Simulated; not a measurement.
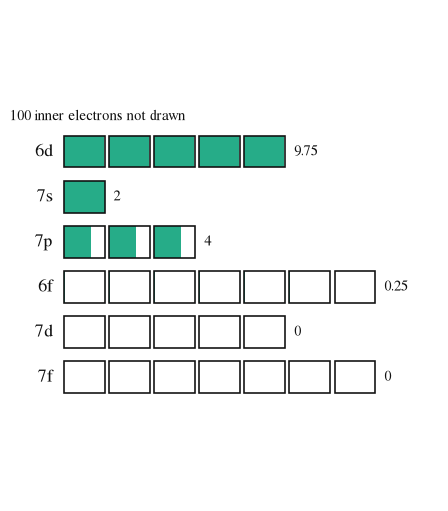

Fig. 1: The outer shells as the input fills them: a box for each of the 2l + 1 orbitals, shaded by the share of the shell that is filled, with the electron count at the right.

## Atomic calculation for Lv

- system: Lv, configuration [Rn] 5f14 6d9.75 7s2 7p4 6f0.25 7d0 7f0.
- method: scalar-relativistic Kohn-Sham, PBEsol, spin-polarised, spherical densities, finite nucleus (a radial solver)

**Input file**
```
Z 116
configuration [Rn] 5f14 6d9.75 7s2 7p4 6f0.25 7d0 7f0
relativity scalar-relativistic
functional pbe_sol,pbe_sol
spin polarised
nucleus finite rms 6.1226 fm
c 137.035999084
```

Energies in input and log are in hartree, lengths in bohr (the nuclear radius in fm).

**Log**
```
1s      1   1.0000       -7788.39440134
2s      1   1.0000       -1615.21481995
2p      1   3.0000       -1180.19799496
3s      1   1.0000        -437.08961979
3p      1   3.0000        -321.65405540
3d      1   5.0000        -256.81179649
4s      1   1.0000        -127.49079318
4p      1   3.0000         -90.20687124
4d      1   5.0000         -65.58869008
4f      1   7.0000         -43.43084057
5s      1   1.0000         -34.60095828
5p      1   3.0000         -22.05889212
5d      1   5.0000         -12.95872742
5f      1   7.0000          -4.72728489
6s      1   1.0000          -7.12707519
6p      1   3.0000          -3.57206873
6d      1   5.0000          -1.06754494
7s      1   1.0000          -0.88285602
7p      1   3.0000          -0.27130853
6f      1   0.2500          -0.00696258
7d      1   0.0000          -0.10875285
7f      1   0.0000          -0.02229733
1s      2   1.0000       -7788.39364143
2s      2   1.0000       -1615.21397225
2p      2   3.0000       -1180.19700653
3s      2   1.0000        -437.08892585
3p      2   3.0000        -321.65336834
3d      2   5.0000        -256.81101903
4s      2   1.0000        -127.48977830
4p      2   3.0000         -90.20588544
4d      2   5.0000         -65.58761425
4f      2   7.0000         -43.42981158
5s      2   1.0000         -34.59894048
5p      2   3.0000         -22.05701959
5d      2   5.0000         -12.95659399
5f      2   7.0000          -4.72425402
6s      2   1.0000          -7.12146031
6p      2   3.0000          -3.56448816
6d      2   4.7500          -1.05305293
7s      2   1.0000          -0.85173759
7p      2   1.0000          -0.22787919
6f      2   0.0000          -0.03492396
7d      2   0.0000          -0.10875285
7f      2   0.0000          -0.02229733
Etot -51633.53444234901
Ekin 70685.25523406561
Encl -139693.98650547105
Eh 18094.82124050531
Exc -719.62441144887
err 0.0002099993587485138
it 170
```

**Outcome**

| quantity | value |
| --- | --- |
| outcome | not converged |
| total energy | −51633.5344 hartree |
| kinetic energy | 70685.2552 hartree |
| electron–nucleus energy | −139693.9865 hartree |
| Hartree energy | 18094.8212 hartree |
| exchange–correlation energy | −719.624411 hartree |
| SCF iterations | 170 |
| hardware | 1 CPU thread, shared host |
| wall time | 3.7 s |

**Diagnosis**

The run did not meet its convergence test in 170 iterations, so its last values are not results.
